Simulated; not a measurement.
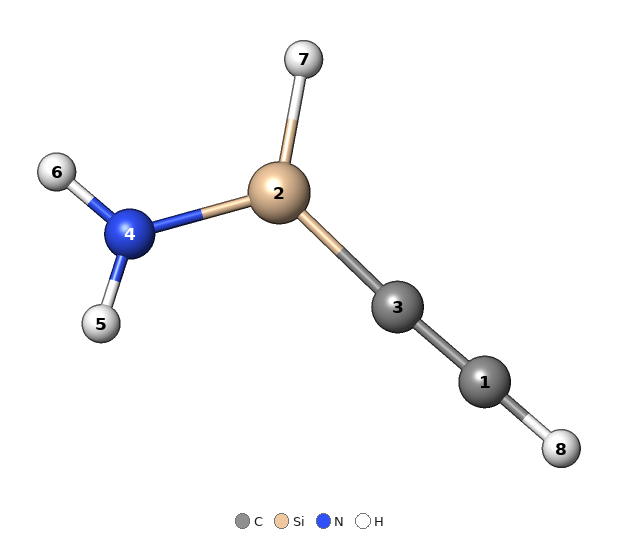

The species has charge +1 and is a spin singlet. The computed structure is the end point of a PBE-D4/def2-SVP optimisation. No frequency run is at hand to confirm it as a minimum.

Which atoms are bonded, and how long are the bonds?

| bond | length (Å) |
| --- | --- |
| C1–C3 | 1.231 |
| C1–H8 | 1.089 |
| Si2–C3 | 1.766 |
| Si2–N4 | 1.667 |
| Si2–H7 | 1.481 |
| N4–H5 | 1.028 |
| N4–H6 | 1.028 |

Cost: the calculation behind this (8 atoms in its input) took 16 s on 2 threads of Intel Xeon Platinum 8259CL. The host was shared, and the program was a development build.
